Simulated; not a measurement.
## BH3O2: molecular dynamics (part 1 of 4)

The run: molecular dynamics of BH3O2. Method and program: RKS r2SCAN-D4/6-31G*.

It belongs to a series of runs on one base structure; here: dynamics from the highest image of the converged band. Figures and captions count atoms from 1; the log counts them from 0 in places.

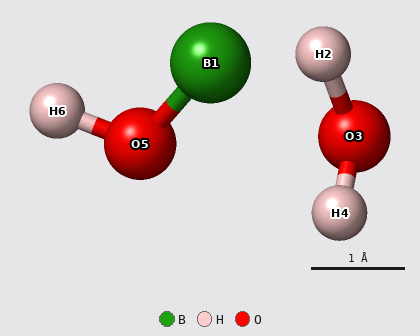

*The structure as given in the input (ball-and-stick view, seen at a tilt; atoms are numbered from 1 in the order of the input).*

Bond lengths as drawn: B–O 1.34 Å and H–O 0.97 to 1.14 Å.

## Input file
```yaml
crystal:
  periodic: [false, false, false]
  atoms:
    - { symbol: B, position_ang: [-0.28205, -0.097266, 0.449846] }
    - { symbol: H, position_ang: [0.97688, -0.120948, 1.170199] }
    - { symbol: O, position_ang: [1.4383, 0.051322, 0.146607] }
    - { symbol: H, position_ang: [1.731241, -0.806905, -0.227792] }
    - { symbol: O, position_ang: [-0.820906, -0.346866, -0.753621] }
    - { symbol: H, position_ang: [-1.777966, -0.477937, -0.664941] }
basis:
  gaussian: { orbitals: "6-31G*" }
hamiltonian:
  xc: r2scan
  dispersion: d4
md:
  timestep: 0.5
  n_steps: 200
  ensemble: nve
  temperature: 100.0
  initial_velocities: maxwell_boltzmann
  seed: 3308
```

Launched with:
```bash
dft run input.yaml --threads 1 --pin off --max-ram 2048MiB --backend cpu --events-out ev --progress --plain --runs-dir out
```

## What the program printed
```
Engine: dft, x86_64-unknown-linux-gnu
Functional definition: r2SCAN
  parameter k0 = 0.174
  parameter k1 = 0.065
  parameter a1 = 4.9479
  exchange = r2scan_x(k0 = k0, k1 = k1, a1 = a1)
  correlation = r2scan_c
551 factors; their error is unknown
mean field evaluation 1: about -4808.5842 eV, gradient 5.8e1 eV
mean field evaluation 2: about -4791.0055 eV, gradient 1.1e2 eV
mean field evaluation 4: about -4814.1552 eV, gradient 6.7e0 eV
mean field evaluation 8: about -4814.2295 eV, gradient 1.7e-1 eV
mean field -4814.22955999 eV, -176.9196731276 hartree, gradient 3.5e-5 eV, S^2 0.000000; 0 other end points of the search recorded, 0 dependent functions left out
the calculation of the forces begins
reference -4814.22956509 eV, -176.9196733150 hartree; 12, 12 occupied and 39, 39 virtual orbitals, 551 factors
md step     0: t =     0.00 fs  T =   100.0 K  F+E_penalty+E_count = -4814.24326175 eV  E_kin = 0.051704 eV  conserved = -4814.19155775 eV  (25 SCF iters)
these checks for a lower state are left out or cut short: starts, cluster_reference, orbital_swaps, neighbouring_geometries, increment
551 factors; their error is unknown
mean field evaluation 16: about -4814.2564 eV, gradient 5.9e-1 eV
mean field -4814.22761484 eV, -176.9196016447 hartree, gradient 1.3e-5 eV, S^2 0.000000; 0 other end points of the search recorded, 0 dependent functions left out
the calculation of the forces begins
reference -4814.22761994 eV, -176.9196018322 hartree; 12, 12 occupied and 39, 39 virtual orbitals, 551 factors
md step     1: t =     0.50 fs  T =    96.3 K  F+E_penalty+E_count = -4814.24131678 eV  E_kin = 0.049814 eV  conserved = -4814.19150272 eV  (31 SCF iters)
[... from here on the SCF iterations and repeated set-up lines of each step are left out, up to the last step ...]
md step     2: t =     1.00 fs  T =    86.9 K  F+E_penalty+E_count = -4814.23631007 eV  E_kin = 0.044937 eV  conserved = -4814.19137274 eV  (31 SCF iters)
md step     3: t =     1.50 fs  T =    75.5 K  F+E_penalty+E_count = -4814.23025531 eV  E_kin = 0.039029 eV  conserved = -4814.19122598 eV  (31 SCF iters)
md step     4: t =     2.00 fs  T =    66.4 K  F+E_penalty+E_count = -4814.22544199 eV  E_kin = 0.034320 eV  conserved = -4814.19112200 eV  (31 SCF iters)
md step     5: t =     2.50 fs  T =    62.7 K  F+E_penalty+E_count = -4814.22350160 eV  E_kin = 0.032403 eV  conserved = -4814.19109855 eV  (31 SCF iters)
md step     6: t =     3.00 fs  T =    65.1 K  F+E_penalty+E_count = -4814.22480993 eV  E_kin = 0.033651 eV  conserved = -4814.19115904 eV  (31 SCF iters)
md step     7: t =     3.50 fs  T =    71.9 K  F+E_penalty+E_count = -4814.22842677 eV  E_kin = 0.037152 eV  conserved = -4814.19127436 eV  (31 SCF iters)
md step     8: t =     4.00 fs  T =    79.6 K  F+E_penalty+E_count = -4814.23255131 eV  E_kin = 0.041155 eV  conserved = -4814.19139588 eV  (31 SCF iters)
md step     9: t =     4.50 fs  T =    84.8 K  F+E_penalty+E_count = -4814.23529202 eV  E_kin = 0.043820 eV  conserved = -4814.19147238 eV  (31 SCF iters)
md step    10: t =     5.00 fs  T =    85.1 K  F+E_penalty+E_count = -4814.23547723 eV  E_kin = 0.044010 eV  conserved = -4814.19146675 eV  (31 SCF iters)
md step    11: t =     5.50 fs  T =    81.0 K  F+E_penalty+E_count = -4814.23323198 eV  E_kin = 0.041860 eV  conserved = -4814.19137171 eV  (31 SCF iters)
md step    12: t =     6.00 fs  T =    75.1 K  F+E_penalty+E_count = -4814.23007195 eV  E_kin = 0.038851 eV  conserved = -4814.19122051 eV  (31 SCF iters)
md step    13: t =     6.50 fs  T =    72.1 K  F+E_penalty+E_count = -4814.22836184 eV  E_kin = 0.037280 eV  conserved = -4814.19108173 eV  (31 SCF iters)
md step    14: t =     7.00 fs  T =    75.9 K  F+E_penalty+E_count = -4814.23024942 eV  E_kin = 0.039222 eV  conserved = -4814.19102762 eV  (31 SCF iters)
md step    15: t =     7.50 fs  T =    88.0 K  F+E_penalty+E_count = -4814.23656740 eV  E_kin = 0.045478 eV  conserved = -4814.19108955 eV  (31 SCF iters)
md step    16: t =     8.00 fs  T =   106.6 K  F+E_penalty+E_count = -4814.24636646 eV  E_kin = 0.055132 eV  conserved = -4814.19123407 eV  (26 SCF iters)
md step    17: t =     8.50 fs  T =   127.7 K  F+E_penalty+E_count = -4814.25742568 eV  E_kin = 0.066043 eV  conserved = -4814.19138274 eV  (31 SCF iters)
md step    18: t =     9.00 fs  T =   147.0 K  F+E_penalty+E_count = -4814.26744418 eV  E_kin = 0.075983 eV  conserved = -4814.19146096 eV  (31 SCF iters)
md step    19: t =     9.50 fs  T =   162.0 K  F+E_penalty+E_count = -4814.27518874 eV  E_kin = 0.083750 eV  conserved = -4814.19143853 eV  (31 SCF iters)
md step    20: t =    10.00 fs  T =   173.4 K  F+E_penalty+E_count = -4814.28097869 eV  E_kin = 0.089640 eV  conserved = -4814.19133846 eV  (31 SCF iters)
md step    21: t =    10.50 fs  T =   184.0 K  F+E_penalty+E_count = -4814.28635297 eV  E_kin = 0.095135 eV  conserved = -4814.19121763 eV  (31 SCF iters)
md step    22: t =    11.00 fs  T =   197.4 K  F+E_penalty+E_count = -4814.29320480 eV  E_kin = 0.102070 eV  conserved = -4814.19113489 eV  (30 SCF iters)
md step    23: t =    11.50 fs  T =   216.1 K  F+E_penalty+E_count = -4814.30286702 eV  E_kin = 0.111742 eV  conserved = -4814.19112479 eV  (30 SCF iters)
md step    24: t =    12.00 fs  T =   240.5 K  F+E_penalty+E_count = -4814.31555896 eV  E_kin = 0.124371 eV  conserved = -4814.19118758 eV  (30 SCF iters)
md step    25: t =    12.50 fs  T =   269.0 K  F+E_penalty+E_count = -4814.33036315 eV  E_kin = 0.139067 eV  conserved = -4814.19129585 eV  (30 SCF iters)
md step    26: t =    13.00 fs  T =   298.3 K  F+E_penalty+E_count = -4814.34564024 eV  E_kin = 0.154230 eV  conserved = -4814.19141004 eV  (30 SCF iters)
md step    27: t =    13.50 fs  T =   325.2 K  F+E_penalty+E_count = -4814.35965199 eV  E_kin = 0.168160 eV  conserved = -4814.19149193 eV  (30 SCF iters)
md step    28: t =    14.00 fs  T =   347.5 K  F+E_penalty+E_count = -4814.37117358 eV  E_kin = 0.179660 eV  conserved = -4814.19151316 eV  (30 SCF iters)
md step    29: t =    14.50 fs  T =   364.5 K  F+E_penalty+E_count = -4814.37994445 eV  E_kin = 0.188482 eV  conserved = -4814.19146277 eV  (30 SCF iters)
md step    30: t =    15.00 fs  T =   378.1 K  F+E_penalty+E_count = -4814.38682985 eV  E_kin = 0.195474 eV  conserved = -4814.19135596 eV  (30 SCF iters)
md step    31: t =    15.50 fs  T =   391.3 K  F+E_penalty+E_count = -4814.39355941 eV  E_kin = 0.202321 eV  conserved = -4814.19123880 eV  (30 SCF iters)
md step    32: t =    16.00 fs  T =   407.8 K  F+E_penalty+E_count = -4814.40199952 eV  E_kin = 0.210826 eV  conserved = -4814.19117393 eV  (30 SCF iters)
md step    33: t =    16.50 fs  T =   429.3 K  F+E_penalty+E_count = -4814.41319642 eV  E_kin = 0.221991 eV  conserved = -4814.19120551 eV  (30 SCF iters)
md step    34: t =    17.00 fs  T =   455.3 K  F+E_penalty+E_count = -4814.42672158 eV  E_kin = 0.235397 eV  conserved = -4814.19132495 eV  (26 SCF iters)
md step    35: t =    17.50 fs  T =   482.3 K  F+E_penalty+E_count = -4814.44081343 eV  E_kin = 0.249343 eV  conserved = -4814.19147000 eV  (29 SCF iters)
md step    36: t =    18.00 fs  T =   506.3 K  F+E_penalty+E_count = -4814.45331596 eV  E_kin = 0.261752 eV  conserved = -4814.19156392 eV  (28 SCF iters)
md step    37: t =    18.50 fs  T =   524.7 K  F+E_penalty+E_count = -4814.46283732 eV  E_kin = 0.271274 eV  conserved = -4814.19156338 eV  (29 SCF iters)
md step    38: t =    19.00 fs  T =   537.6 K  F+E_penalty+E_count = -4814.46941461 eV  E_kin = 0.277935 eV  conserved = -4814.19147957 eV  (29 SCF iters)
md step    39: t =    19.50 fs  T =   547.3 K  F+E_penalty+E_count = -4814.47435765 eV  E_kin = 0.282994 eV  conserved = -4814.19136338 eV  (29 SCF iters)
md step    40: t =    20.00 fs  T =   557.4 K  F+E_penalty+E_count = -4814.47947964 eV  E_kin = 0.288208 eV  conserved = -4814.19127167 eV  (29 SCF iters)
md step    41: t =    20.50 fs  T =   570.5 K  F+E_penalty+E_count = -4814.48621706 eV  E_kin = 0.294978 eV  conserved = -4814.19123909 eV  (28 SCF iters)
md step    42: t =    21.00 fs  T =   587.6 K  F+E_penalty+E_count = -4814.49507217 eV  E_kin = 0.303802 eV  conserved = -4814.19126996 eV  (28 SCF iters)
md step    43: t =    21.50 fs  T =   607.6 K  F+E_penalty+E_count = -4814.50552146 eV  E_kin = 0.314174 eV  conserved = -4814.19134712 eV  (29 SCF iters)
md step    44: t =    22.00 fs  T =   628.3 K  F+E_penalty+E_count = -4814.51627525 eV  E_kin = 0.324831 eV  conserved = -4814.19144474 eV  (29 SCF iters)
md step    45: t =    22.50 fs  T =   646.3 K  F+E_penalty+E_count = -4814.52569375 eV  E_kin = 0.334157 eV  conserved = -4814.19153665 eV  (29 SCF iters)
md step    46: t =    23.00 fs  T =   658.8 K  F+E_penalty+E_count = -4814.53222873 eV  E_kin = 0.340632 eV  conserved = -4814.19159686 eV  (29 SCF iters)
md step    47: t =    23.50 fs  T =   663.9 K  F+E_penalty+E_count = -4814.53485965 eV  E_kin = 0.343259 eV  conserved = -4814.19160057 eV  (29 SCF iters)
md step    48: t =    24.00 fs  T =   661.4 K  F+E_penalty+E_count = -4814.53348868 eV  E_kin = 0.341955 eV  conserved = -4814.19153368 eV  (29 SCF iters)
md step    49: t =    24.50 fs  T =   653.2 K  F+E_penalty+E_count = -4814.52913729 eV  E_kin = 0.337727 eV  conserved = -4814.19141069 eV  (29 SCF iters)
md step    50: t =    25.00 fs  T =   642.9 K  F+E_penalty+E_count = -4814.52368969 eV  E_kin = 0.332406 eV  conserved = -4814.19128390 eV  (28 SCF iters)
md step    51: t =    25.50 fs  T =   634.1 K  F+E_penalty+E_count = -4814.51907691 eV  E_kin = 0.327854 eV  conserved = -4814.19122268 eV  (28 SCF iters)
md step    52: t =    26.00 fs  T =   628.5 K  F+E_penalty+E_count = -4814.51623661 eV  E_kin = 0.324972 eV  conserved = -4814.19126497 eV  (28 SCF iters)
md step    53: t =    26.50 fs  T =   625.1 K  F+E_penalty+E_count = -4814.51455950 eV  E_kin = 0.323178 eV  conserved = -4814.19138140 eV  (27 SCF iters)
md step    54: t =    27.00 fs  T =   620.5 K  F+E_penalty+E_count = -4814.51232901 eV  E_kin = 0.320837 eV  conserved = -4814.19149198 eV  (29 SCF iters)
md step    55: t =    27.50 fs  T =   611.9 K  F+E_penalty+E_count = -4814.50790650 eV  E_kin = 0.316383 eV  conserved = -4814.19152388 eV  (29 SCF iters)
md step    56: t =    28.00 fs  T =   598.3 K  F+E_penalty+E_count = -4814.50082197 eV  E_kin = 0.309363 eV  conserved = -4814.19145882 eV  (29 SCF iters)
md step    57: t =    28.50 fs  T =   581.6 K  F+E_penalty+E_count = -4814.49206808 eV  E_kin = 0.300733 eV  conserved = -4814.19133486 eV  (29 SCF iters)
md step    58: t =    29.00 fs  T =   565.4 K  F+E_penalty+E_count = -4814.48354727 eV  E_kin = 0.292335 eV  conserved = -4814.19121271 eV  (29 SCF iters)
md step    59: t =    29.50 fs  T =   553.2 K  F+E_penalty+E_count = -4814.47715125 eV  E_kin = 0.286011 eV  conserved = -4814.19114035 eV  (29 SCF iters)
md step    60: t =    30.00 fs  T =   547.1 K  F+E_penalty+E_count = -4814.47400830 eV  E_kin = 0.282871 eV  conserved = -4814.19113714 eV  (29 SCF iters)
md step    61: t =    30.50 fs  T =   547.3 K  F+E_penalty+E_count = -4814.47415978 eV  E_kin = 0.282962 eV  conserved = -4814.19119729 eV  (31 SCF iters)
md step    62: t =    31.00 fs  T =   551.9 K  F+E_penalty+E_count = -4814.47663872 eV  E_kin = 0.285339 eV  conserved = -4814.19129948 eV  (31 SCF iters)
md step    63: t =    31.50 fs  T =   557.8 K  F+E_penalty+E_count = -4814.47981483 eV  E_kin = 0.288402 eV  conserved = -4814.19141245 eV  (30 SCF iters)
md step    64: t =    32.00 fs  T =   561.7 K  F+E_penalty+E_count = -4814.48191159 eV  E_kin = 0.290415 eV  conserved = -4814.19149699 eV  (31 SCF iters)
md step    65: t =    32.50 fs  T =   561.1 K  F+E_penalty+E_count = -4814.48164148 eV  E_kin = 0.290129 eV  conserved = -4814.19151263 eV  (31 SCF iters)
md step    66: t =    33.00 fs  T =   555.8 K  F+E_penalty+E_count = -4814.47882718 eV  E_kin = 0.287390 eV  conserved = -4814.19143761 eV  (31 SCF iters)
md step    67: t =    33.50 fs  T =   548.1 K  F+E_penalty+E_count = -4814.47469610 eV  E_kin = 0.283401 eV  conserved = -4814.19129523 eV  (30 SCF iters)
md step    68: t =    34.00 fs  T =   542.2 K  F+E_penalty+E_count = -4814.47147554 eV  E_kin = 0.280316 eV  conserved = -4814.19115970 eV  (31 SCF iters)
md step    69: t =    34.50 fs  T =   541.8 K  F+E_penalty+E_count = -4814.47123782 eV  E_kin = 0.280119 eV  conserved = -4814.19111907 eV  (31 SCF iters)
md step    70: t =    35.00 fs  T =   548.1 K  F+E_penalty+E_count = -4814.47457938 eV  E_kin = 0.283370 eV  conserved = -4814.19120935 eV  (31 SCF iters)
md step    71: t =    35.50 fs  T =   558.4 K  F+E_penalty+E_count = -4814.48009639 eV  E_kin = 0.288717 eV  conserved = -4814.19137953 eV  (29 SCF iters)
md step    72: t =    36.00 fs  T =   567.9 K  F+E_penalty+E_count = -4814.48515326 eV  E_kin = 0.293626 eV  conserved = -4814.19152685 eV  (30 SCF iters)
md step    73: t =    36.50 fs  T =   572.2 K  F+E_penalty+E_count = -4814.48742700 eV  E_kin = 0.295856 eV  conserved = -4814.19157127 eV  (30 SCF iters)
md step    74: t =    37.00 fs  T =   569.9 K  F+E_penalty+E_count = -4814.48613970 eV  E_kin = 0.294638 eV  conserved = -4814.19150215 eV  (31 SCF iters)
md step    75: t =    37.50 fs  T =   562.6 K  F+E_penalty+E_count = -4814.48226374 eV  E_kin = 0.290894 eV  conserved = -4814.19136963 eV  (31 SCF iters)
md step    76: t =    38.00 fs  T =   554.2 K  F+E_penalty+E_count = -4814.47779610 eV  E_kin = 0.286554 eV  conserved = -4814.19124248 eV  (30 SCF iters)
md step    77: t =    38.50 fs  T =   548.4 K  F+E_penalty+E_count = -4814.47471110 eV  E_kin = 0.283541 eV  conserved = -4814.19117058 eV  (30 SCF iters)
md step    78: t =    39.00 fs  T =   547.3 K  F+E_penalty+E_count = -4814.47416358 eV  E_kin = 0.282992 eV  conserved = -4814.19117176 eV  (29 SCF iters)
md step    79: t =    39.50 fs  T =   551.1 K  F+E_penalty+E_count = -4814.47617541 eV  E_kin = 0.284938 eV  conserved = -4814.19123747 eV  (29 SCF iters)
md step    80: t =    40.00 fs  T =   557.8 K  F+E_penalty+E_count = -4814.47974668 eV  E_kin = 0.288403 eV  conserved = -4814.19134335 eV  (29 SCF iters)
md step    81: t =    40.50 fs  T =   564.3 K  F+E_penalty+E_count = -4814.48324133 eV  E_kin = 0.291787 eV  conserved = -4814.19145474 eV  (29 SCF iters)
md step    82: t =    41.00 fs  T =   567.5 K  F+E_penalty+E_count = -4814.48495033 eV  E_kin = 0.293421 eV  conserved = -4814.19152935 eV  (29 SCF iters)
md step    83: t =    41.50 fs  T =   565.2 K  F+E_penalty+E_count = -4814.48376530 eV  E_kin = 0.292238 eV  conserved = -4814.19152687 eV  (29 SCF iters)
md step    84: t =    42.00 fs  T =   557.7 K  F+E_penalty+E_count = -4814.47979047 eV  E_kin = 0.288359 eV  conserved = -4814.19143126 eV  (28 SCF iters)
md step    85: t =    42.50 fs  T =   547.9 K  F+E_penalty+E_count = -4814.47454391 eV  E_kin = 0.283267 eV  conserved = -4814.19127700 eV  (29 SCF iters)
md step    86: t =    43.00 fs  T =   540.1 K  F+E_penalty+E_count = -4814.47039009 eV  E_kin = 0.279242 eV  conserved = -4814.19114781 eV  (29 SCF iters)
md step    87: t =    43.50 fs  T =   537.9 K  F+E_penalty+E_count = -4814.46926204 eV  E_kin = 0.278133 eV  conserved = -4814.19112896 eV  (29 SCF iters)
md step    88: t =    44.00 fs  T =   541.9 K  F+E_penalty+E_count = -4814.47140196 eV  E_kin = 0.280162 eV  conserved = -4814.19123956 eV  (29 SCF iters)
md step    89: t =    44.50 fs  T =   548.7 K  F+E_penalty+E_count = -4814.47509912 eV  E_kin = 0.283690 eV  conserved = -4814.19140961 eV  (28 SCF iters)
md step    90: t =    45.00 fs  T =   553.6 K  F+E_penalty+E_count = -4814.47774114 eV  E_kin = 0.286210 eV  conserved = -4814.19153112 eV  (29 SCF iters)
md step    91: t =    45.50 fs  T =   553.0 K  F+E_penalty+E_count = -4814.47743385 eV  E_kin = 0.285898 eV  conserved = -4814.19153598 eV  (27 SCF iters)
md step    92: t =    46.00 fs  T =   546.6 K  F+E_penalty+E_count = -4814.47404886 eV  E_kin = 0.282616 eV  conserved = -4814.19143297 eV  (29 SCF iters)
md step    93: t =    46.50 fs  T =   537.4 K  F+E_penalty+E_count = -4814.46912787 eV  E_kin = 0.277842 eV  conserved = -4814.19128614 eV  (29 SCF iters)
md step    94: t =    47.00 fs  T =   529.5 K  F+E_penalty+E_count = -4814.46493106 eV  E_kin = 0.273764 eV  conserved = -4814.19116716 eV  (28 SCF iters)
md step    95: t =    47.50 fs  T =   526.5 K  F+E_penalty+E_count = -4814.46332917 eV  E_kin = 0.272209 eV  conserved = -4814.19112066 eV  (29 SCF iters)
md step    96: t =    48.00 fs  T =   529.8 K  F+E_penalty+E_count = -4814.46508020 eV  E_kin = 0.273924 eV  conserved = -4814.19115649 eV  (29 SCF iters)
md step    97: t =    48.50 fs  T =   538.4 K  F+E_penalty+E_count = -4814.46964514 eV  E_kin = 0.278387 eV  conserved = -4814.19125828 eV  (29 SCF iters)
md step    98: t =    49.00 fs  T =   549.4 K  F+E_penalty+E_count = -4814.47543735 eV  E_kin = 0.284044 eV  conserved = -4814.19139311 eV  (29 SCF iters)
md step    99: t =    49.50 fs  T =   558.6 K  F+E_penalty+E_count = -4814.48036003 eV  E_kin = 0.288844 eV  conserved = -4814.19151567 eV  (29 SCF iters)
md step   100: t =    50.00 fs  T =   562.8 K  F+E_penalty+E_count = -4814.48254269 eV  E_kin = 0.290968 eV  conserved = -4814.19157457 eV  (29 SCF iters)
md step   101: t =    50.50 fs  T =   560.1 K  F+E_penalty+E_count = -4814.48114606 eV  E_kin = 0.289614 eV  conserved = -4814.19153189 eV  (29 SCF iters)
md step   102: t =    51.00 fs  T =   552.2 K  F+E_penalty+E_count = -4814.47691819 eV  E_kin = 0.285524 eV  conserved = -4814.19139379 eV  (29 SCF iters)
md step   103: t =    51.50 fs  T =   543.1 K  F+E_penalty+E_count = -4814.47204433 eV  E_kin = 0.280815 eV  conserved = -4814.19122927 eV  (29 SCF iters)
md step   104: t =    52.00 fs  T =   537.5 K  F+E_penalty+E_count = -4814.46905964 eV  E_kin = 0.277918 eV  conserved = -4814.19114183 eV  (29 SCF iters)
md step   105: t =    52.50 fs  T =   537.9 K  F+E_penalty+E_count = -4814.46928864 eV  E_kin = 0.278092 eV  conserved = -4814.19119628 eV  (29 SCF iters)
md step   106: t =    53.00 fs  T =   542.6 K  F+E_penalty+E_count = -4814.47189184 eV  E_kin = 0.280530 eV  conserved = -4814.19136183 eV  (29 SCF iters)
md step   107: t =    53.50 fs  T =   547.0 K  F+E_penalty+E_count = -4814.47433507 eV  E_kin = 0.282804 eV  conserved = -4814.19153157 eV  (29 SCF iters)
md step   108: t =    54.00 fs  T =   546.2 K  F+E_penalty+E_count = -4814.47398860 eV  E_kin = 0.282385 eV  conserved = -4814.19160348 eV  (29 SCF iters)
md step   109: t =    54.50 fs  T =   537.9 K  F+E_penalty+E_count = -4814.46968279 eV  E_kin = 0.278137 eV  conserved = -4814.19154551 eV  (29 SCF iters)
md step   110: t =    55.00 fs  T =   523.8 K  F+E_penalty+E_count = -4814.46223609 eV  E_kin = 0.270836 eV  conserved = -4814.19140008 eV  (26 SCF iters)
```

The r2SCAN-D4/6-31G* dynamics run behind this (6 atoms in its input) took 5.2 min of wall time on one thread of Intel Xeon Platinum 8259CL (Skylake/Cascade Lake), with a peak memory of 0.12 GiB. The host was shared, and the program was a development build.
